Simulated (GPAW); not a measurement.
# STM contrast on B/W(100)

Aim: Tersoff-Hamann images of B/W(100) at several biases.

Method: GPAW, PAW setups; slab in vacuum, relaxation, in the first sound run; inputs show where later runs differ, in GPAW 26.7.0.

**1. The structure**

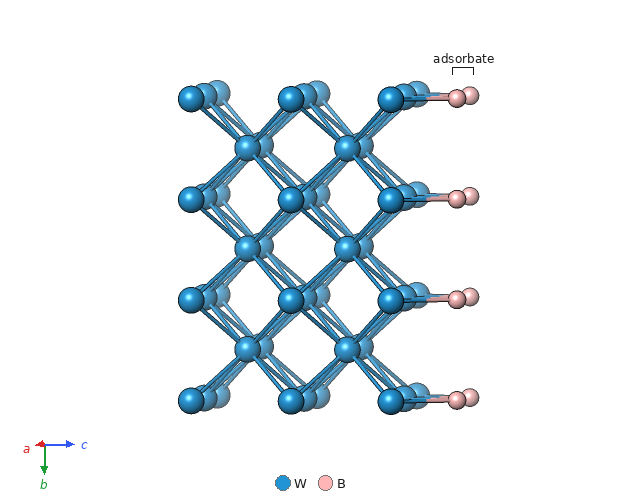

Start, viewed from the side, with the c axis across the page; tungsten blue, boron pink. 2×3×1 cells are drawn. Some periodic images of atoms are drawn too.

The cell holds 6 atoms: 5 W and 1 B. Its edges and angles: a = 3.160 Å, b = 3.160 Å, c = 26.206 Å, α = 90.0°, β = 90.0°, γ = 90.0°. Vacuum lies along c.

**2. Relaxation**

Forces are removed first; all later runs use this geometry. The lowest 3 atoms are held at bulk positions and keep their forces.

run.py

```python
import json
import numpy as np
from ase import Atoms
from ase.constraints import FixAtoms
from ase.optimize import BFGS
from gpaw import GPAW, PW

slab = Atoms(
    ['W', 'W', 'W', 'W', 'W', 'B'],
    positions=[
        [0.00000, 0.00000, 9.00000],
        [1.58000, 1.58000, 10.58000],
        [0.00000, 0.00000, 12.16000],
        [1.58000, 1.58000, 13.74000],
        [0.00000, 0.00000, 15.32000],
        [1.58000, 0.00000, 17.20552]],
    cell=[[3.16, 0.0, 0.0], [0.0, 3.16, 0.0], [0.0, 0.0, 26.20552]],
    pbc=[True, True, False])

slab.calc = GPAW(mode=PW(500), xc='PBE', kpts={'size': (10, 10, 1), 'gamma': True},
                 occupations={'name': 'fermi-dirac', 'width': 0.1}, nbands='200%',
                 convergence={'density': 1e-05}, maxiter=200,
                 poissonsolver={'dipolelayer': 'xy'},
                 symmetry={'tolerance': 1e-3, 'extra_ids': [1, 1, 1, 0, 0, 0]}, txt='slab.txt')
result = {}
slab.set_constraint(FixAtoms([0, 1, 2]))
path = []
opt = BFGS(slab, maxstep=0.2)
opt.attach(lambda: path.append((slab.get_potential_energy(), slab.positions.tolist(), slab.get_forces().tolist())))
result['relaxed'] = bool(opt.run(fmax=0.03, steps=40))
result['path'] = path
energy = slab.get_potential_energy()
fermi = slab.calc.get_fermi_level()
v = slab.calc.get_electrostatic_potential().mean((0, 1)) - fermi
n = slab.calc.get_pseudo_density().mean((0, 1))
L = slab.cell[2, 2]
z = np.arange(len(v)) * L / len(v)
low, high = slab.positions[:, 2].min(), slab.positions[:, 2].max()
below, above = np.interp([low - 6.8, high + 6.8], z, v)
slopes = [np.interp(x, z, np.gradient(v, z)) for x in (low - 6.8, high + 6.8)]
eps = np.array([[slab.calc.get_eigenvalues(k, s) for k in range(len(slab.calc.get_ibz_k_points()))]
                for s in range(slab.calc.get_number_of_spins())]) - fermi
top, bottom = eps[eps < 0].max(), eps[eps > 0].min()
dipole = slab.get_dipole_moment()[2]
print(f'energy {energy:.4f} eV, Fermi level {fermi:.4f} eV, dipole {dipole:.5f} e A')
print(f'potential 6.8 A off the faces, from the Fermi level: lower {below:.4f} eV, upper {above:.4f} eV')
print(f'slope of the potential there: lower {slopes[0]:.5f}, upper {slopes[1]:.5f} eV/A')
print(f'nearest levels on the mesh: {top:.4f} and {bottom:.4f} eV')
print('magnetic moment', round(slab.get_magnetic_moment(), 3))
result.update(energy=energy, fermi=fermi, dipole=dipole, below=below, above=above, slopes=slopes, edges=[top, bottom],
              z=z.tolist(), v=v.tolist(), n=n.tolist(), positions=slab.positions.tolist(),
              forces=slab.get_forces(apply_constraint=False).tolist(), moments=slab.get_magnetic_moments().tolist())
json.dump(result, open('result.json', 'w'))
```

Launch:

```
> OMP_NUM_THREADS=1 OPENBLAS_NUM_THREADS=1 python run.py
```

What it wrote:

```text
Step          Energy          fmax
BFGS:    0      -57.456180        2.647639
BFGS:    1      -57.632560        2.555908
BFGS:    2      -58.214572        0.771336
BFGS:    3      -58.223316        0.921597
BFGS:    4      -58.234549        0.588496
BFGS:    5      -58.250681        0.479003
BFGS:    6      -58.269340        0.508499
BFGS:    7      -58.279744        0.495277
BFGS:    8      -58.290737        0.506522
BFGS:    9      -58.296492        0.375054
BFGS:   10      -58.301666        0.126857
BFGS:   11      -58.302663        0.041306
BFGS:   12      -58.302735        0.005149
energy -58.2049 eV, Fermi level 1.5312 eV, dipole -0.04625 e A
potential 6.8 A off the faces, from the Fermi level: lower 4.2602 eV, upper 5.1045 eV
slope of the potential there: lower -0.00006, upper 0.00002 eV/A
nearest levels on the mesh: -0.0088 and 0.0000 eV
magnetic moment 0.0
```

It took 87 min on 1 thread of Intel Xeon Platinum 8488C (Sapphire Rapids), shared host; peak memory 0.56 GiB.

Relaxation path:

```csv
step,energy less that of the first step (eV),largest force (eV/Å)
1,0.0000,2.6476
2,-0.1764,2.5559
3,-0.7598,0.7713
4,-0.7691,0.9216
5,-0.7803,0.5885
6,-0.7966,0.4790
7,-0.8156,0.5085
8,-0.8262,0.4953
9,-0.8376,0.5065
10,-0.8434,0.3751
11,-0.8484,0.1269
12,-0.8492,0.0413
13,-0.8492,0.0051
```

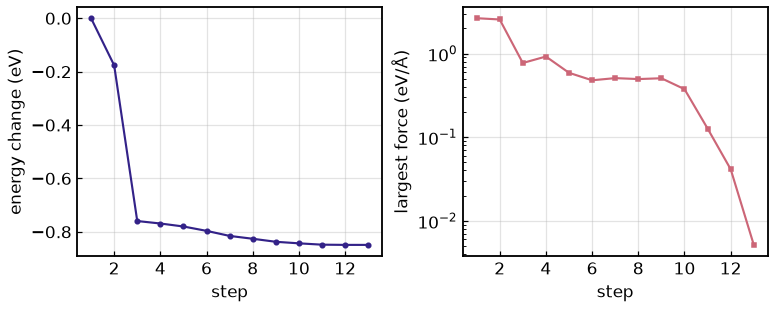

Energy and largest force along the relaxation.

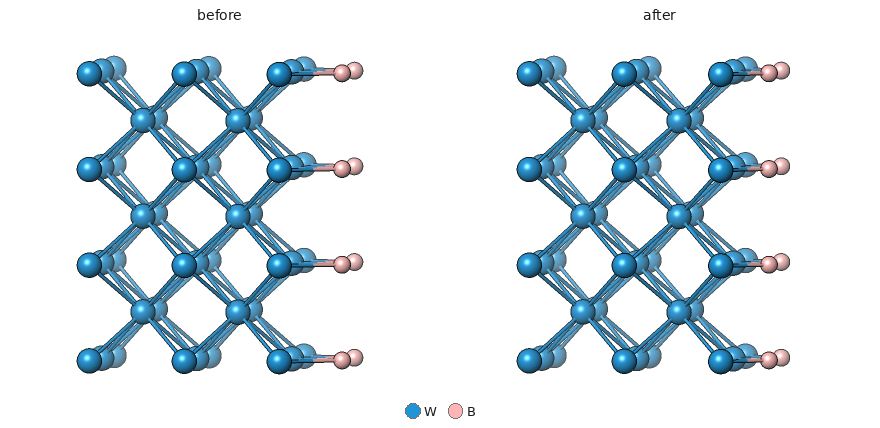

Before and after, at one scale.

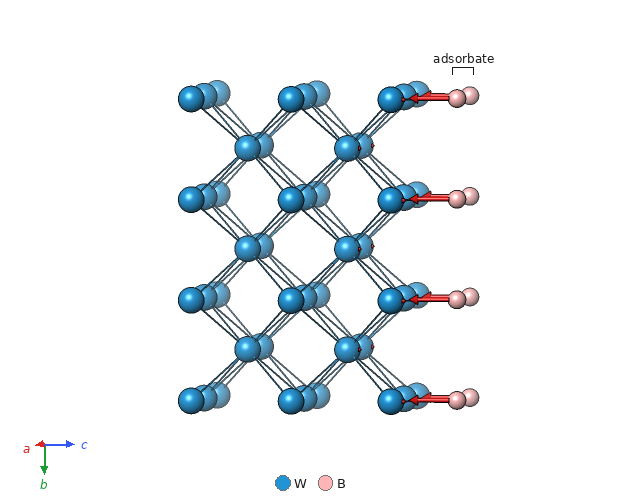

Displacements in the relaxation, exaggerated; the longest in the cell stands for 0.44 Å. 2×3×1 cells are drawn. Some periodic images of atoms are drawn too.

The atoms that moved most (Å):

```csv
atom,dx,dy,dz,length
B6,0.000,0.000,-0.436,0.436
W5,0.000,0.000,0.050,0.050
W4,0.000,0.000,0.037,0.037
```

The relaxed structure:

```
W B
1.0
     3.16000    0.00000    0.00000
     0.00000    3.16000    0.00000
     0.00000    0.00000   26.20552
W B
5 1
Direct
  0.00000 0.00000 0.34344
  0.50000 0.50000 0.40373
  0.00000 0.00000 0.46402
  0.50000 0.50000 0.52572
  0.00000 0.00000 0.58652
  0.50000 0.00000 0.63993
```

Numbers from this step:

| Property | Result |
| --- | --- |
| dipole along the normal | -0.04625 e·Å |
| levels nearest the Fermi level on the mesh | -0.008754, 2.09e-6 eV from the Fermi level |
| upper work function | 5.104 eV |
| lower work function | 4.260 eV |

The electrostatic potential energy of an electron (without an applied field's), less the Fermi level, planar mean oscillates, so the rows of the table below give means over windows of 1.64 Å about each position, cut where the curve ends. Its maxima inside the range that stand out by 2 % of the span (Å: eV): 9.8: -8.59, 11.3: -9.12, 13.0: -8.36, 14.6: -8.54, 16.3: -3.94. Its minima: 9.0: -20.0, 10.6: -20.6, 12.2: -20.6, 13.8: -20.5, 15.3: -20.2, 16.8: -6.58.

Table of electrostatic potential energy of an electron (without an applied field's), less the Fermi level, planar mean by z; means over each step:

```csv
z (Å),"electrostatic potential energy of an electron (without an applied field's), less the Fermi level, planar mean (eV)"
0.82,4.31
2.46,4.26
4.10,4.26
5.74,4.21
7.38,2.28
9.02,-13.0
10.66,-14.3
12.30,-14.2
13.94,-14.1
15.58,-12.6
17.22,-0.726
18.86,4.99
20.50,5.10
22.14,5.10
23.78,5.10
25.42,5.07
```

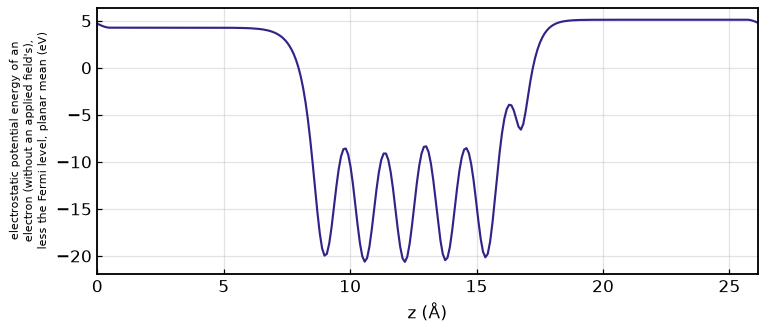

Electrostatic potential energy of an electron (without an applied field's), less the Fermi level, planar mean, plotted against z.

The pseudo valence density, planar mean oscillates, so the rows of the table below give means over windows of 1.59 Å about each position, cut where the curve ends. Its maxima inside the range that stand out by 2 % of the span (Å: e/Å³): 9.0: 1.34, 10.7: 1.32, 12.2: 1.37, 13.9: 1.34, 15.3: 1.34. Its minima: 9.7: 0.534, 11.4: 0.524, 12.9: 0.503, 14.6: 0.515.

Table of pseudo valence density, planar mean by z; means over each step:

```csv
z (Å),"pseudo valence density, planar mean (e/Å³)"
3.98,2.7e-5
5.57,9.5e-4
7.16,0.0329
8.75,0.757
10.34,0.884
11.93,0.884
13.52,0.871
15.11,0.863
16.70,0.280
18.29,0.0247
19.88,2.7e-4
21.47,2.6e-6
```

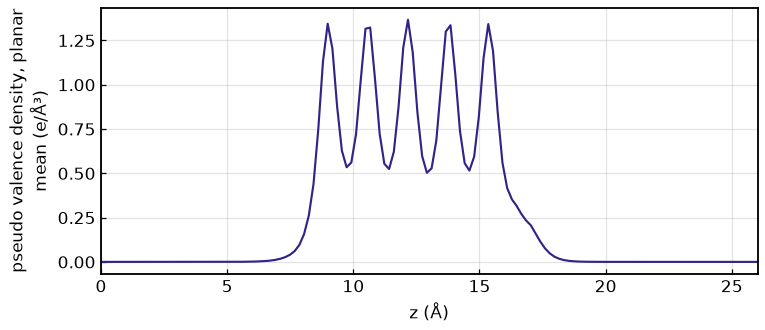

Pseudo valence density, planar mean against z.

The relaxation lowered the energy of the cell by 0.849 eV (energies extrapolated to zero smearing; the optimiser's log prints free energies). The largest force left on a free atom is 0.0051 eV/Å.

**3. Plane waves, PBE**

The work function is the vacuum plateau of the electrostatic potential less the Fermi level; a dipole layer lets the two faces have plateaus of their own.

This step: GPAW, PAW setups; slab in vacuum (GPAW 26.7.0).

run.py, as its differences from that of step 2:

```diff
@@ -3,4 +3,3 @@
 from ase import Atoms
-from ase.constraints import FixAtoms
-from ase.optimize import BFGS
+from ase.dft.stm import STM
 from gpaw import GPAW, PW
@@ -13,5 +12,5 @@
         [0.00000, 0.00000, 12.16000],
-        [1.58000, 1.58000, 13.74000],
-        [0.00000, 0.00000, 15.32000],
-        [1.58000, 0.00000, 17.20552]],
+        [1.58000, 1.58000, 13.77674],
+        [0.00000, -0.00000, 15.36997],
+        [1.58000, 0.00000, 16.76973]],
     cell=[[3.16, 0.0, 0.0], [0.0, 3.16, 0.0], [0.0, 0.0, 26.20552]],
@@ -23,10 +22,4 @@
                  poissonsolver={'dipolelayer': 'xy'},
-                 symmetry={'tolerance': 1e-3, 'extra_ids': [1, 1, 1, 0, 0, 0]}, txt='slab.txt')
+                 symmetry={'tolerance': 1e-3}, txt='slab.txt')
 result = {}
-slab.set_constraint(FixAtoms([0, 1, 2]))
-path = []
-opt = BFGS(slab, maxstep=0.2)
-opt.attach(lambda: path.append((slab.get_potential_energy(), slab.positions.tolist(), slab.get_forces().tolist())))
-result['relaxed'] = bool(opt.run(fmax=0.03, steps=40))
-result['path'] = path
 energy = slab.get_potential_energy()
@@ -52,2 +45,16 @@
               forces=slab.get_forces(apply_constraint=False).tolist(), moments=slab.get_magnetic_moments().tolist())
+
+# Images need the states of the whole zone, up to time reversal
+slab.calc = slab.calc.fixed_density(symmetry={'point_group': False}, txt='states.txt', nbands='290%',
+                                    convergence={'bands': 'CBM+1.8'})
+stm = STM(slab)
+result['stm'] = []
+for bias in [-2.0, -1.0, 1.5]:
+    height = high + 3.0
+    current = stm.get_averaged_current(bias, height)
+    x, y, h = stm.scan(bias, current)
+    i, f = divmod(height / L * stm.ldos.shape[2], 1)
+    I = abs((1 - f) * stm.ldos[:, :, int(i)] + f * stm.ldos[:, :, int(i) + 1])
+    print(f'bias {bias} V: mean current at 3.0 A {current:.4e}, corrugation {np.ptp(h):.4f} A')
+    result['stm'].append(dict(bias=bias, current=current, h=(h - high).tolist(), I=I.tolist()))
 json.dump(result, open('result.json', 'w'))
```

What it wrote:

```text
energy -58.2049 eV, Fermi level 1.5310 eV, dipole -0.04643 e A
potential 6.8 A off the faces, from the Fermi level: lower 4.2604 eV, upper 5.1047 eV
slope of the potential there: lower -0.00004, upper -0.00000 eV/A
nearest levels on the mesh: -0.0001 and 0.0001 eV
magnetic moment 0.0
bias -2.0 V: mean current at 3.0 A 4.3877e-05, corrugation 0.2538 A
bias -1.0 V: mean current at 3.0 A 1.3275e-05, corrugation 0.3096 A
bias 1.5 V: mean current at 3.0 A 1.1464e-04, corrugation 0.8509 A
```

Wall time 13 min (1 thread); peak memory 1.3 GiB.

This step gave:

| Property | Result |
| --- | --- |
| dipole along the normal | -0.04643 e·Å |
| levels nearest the Fermi level on the mesh | -1.06e-4, 9.24e-5 eV from the Fermi level |
| upper work function | 5.105 eV |
| corrugation -2 | 0.2538 Å |
| corrugation -1 | 0.3096 Å |
| corrugation 1.5 | 0.8509 Å |

The electrostatic potential energy of an electron (without an applied field's), less the Fermi level, planar mean oscillates, so the rows of the table below give means over windows of 1.64 Å about each position, cut where the curve ends. Its maxima inside the range that stand out by 2 % of the span (Å: eV): 9.8: -8.59, 11.3: -9.12, 13.0: -8.36, 14.6: -8.54, 16.3: -3.93. Its minima: 9.0: -20.0, 10.6: -20.6, 12.2: -20.6, 13.8: -20.5, 15.3: -20.2, 16.8: -6.58.

Table of electrostatic potential energy of an electron (without an applied field's), less the Fermi level, planar mean by z; means over each step:

(Unchanged from step 2.)

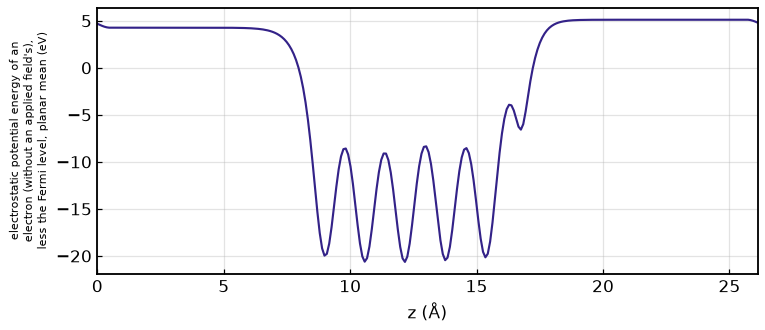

Electrostatic potential energy of an electron (without an applied field's), less the Fermi level, planar mean against z.

The pseudo valence density, planar mean oscillates, so the rows of the table below give means over windows of 1.59 Å about each position, cut where the curve ends. Its maxima inside the range that stand out by 2 % of the span (Å: e/Å³): 9.0: 1.34, 10.7: 1.32, 12.2: 1.37, 13.9: 1.34, 15.3: 1.34. Its minima: 9.7: 0.534, 11.4: 0.524, 12.9: 0.503, 14.6: 0.515.

Pseudo valence density, planar mean against z; means over each step:

```csv
z (Å),"pseudo valence density, planar mean (e/Å³)"
3.98,2.8e-5
5.57,9.5e-4
7.16,0.0329
8.75,0.757
10.34,0.884
11.93,0.884
13.52,0.871
15.11,0.863
16.70,0.280
18.29,0.0247
19.88,2.7e-4
21.47,2.6e-6
```

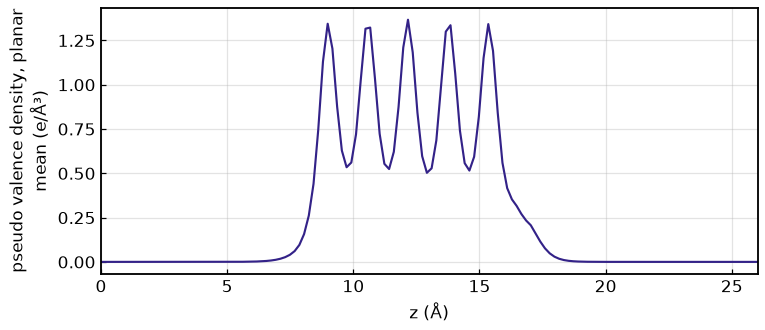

Pseudo valence density, planar mean, plotted against z.

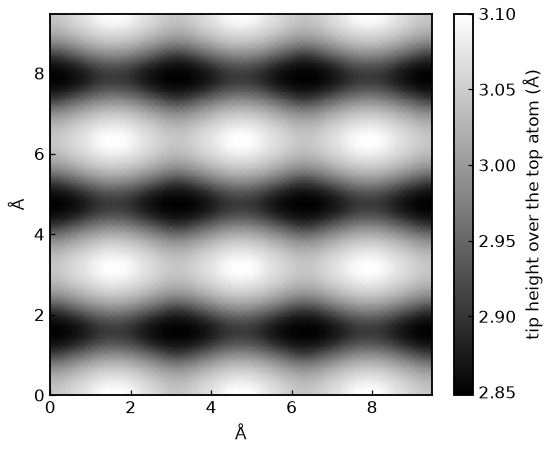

Tip height over the top atom over a1 and a2. Sample bias -2 V, constant current at the mean current 3.0 Å over the top atom. The cell is repeated, with its origin at the lower left corner.

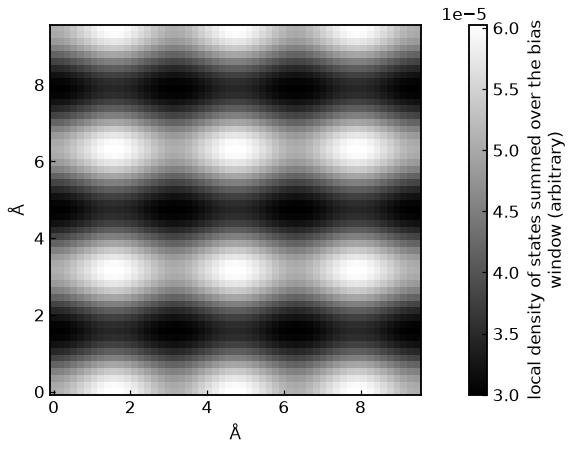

Local density of states summed over the bias window over a1 and a2. Sample bias -2 V, constant height 3.0 Å over the top atom. The cell is repeated, with its origin at the lower left corner.

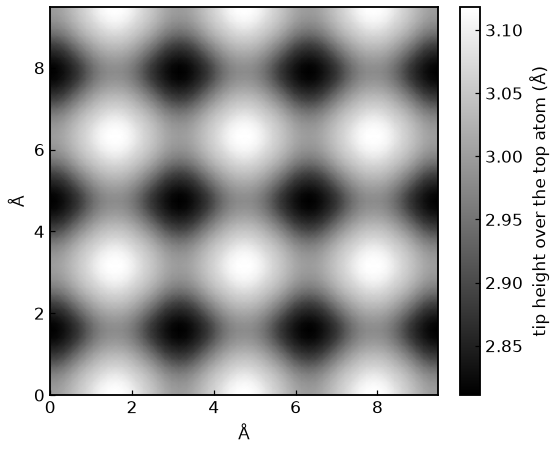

Tip height over the top atom over a1 and a2. Sample bias -1 V, constant current at the mean current 3.0 Å over the top atom. The cell is repeated, with its origin at the lower left corner.

(Continued in part 2 of 2.)

[Logs are printed without paths, hosts, clocks, repeated set-up lines and the standing remarks that a program may print on its own settings, such as how far it seeks lower states.]

[Hosts, paths, dates, database ids (printed as entryN), source tags and the programs' standing remarks are cut or masked in the printed files.]
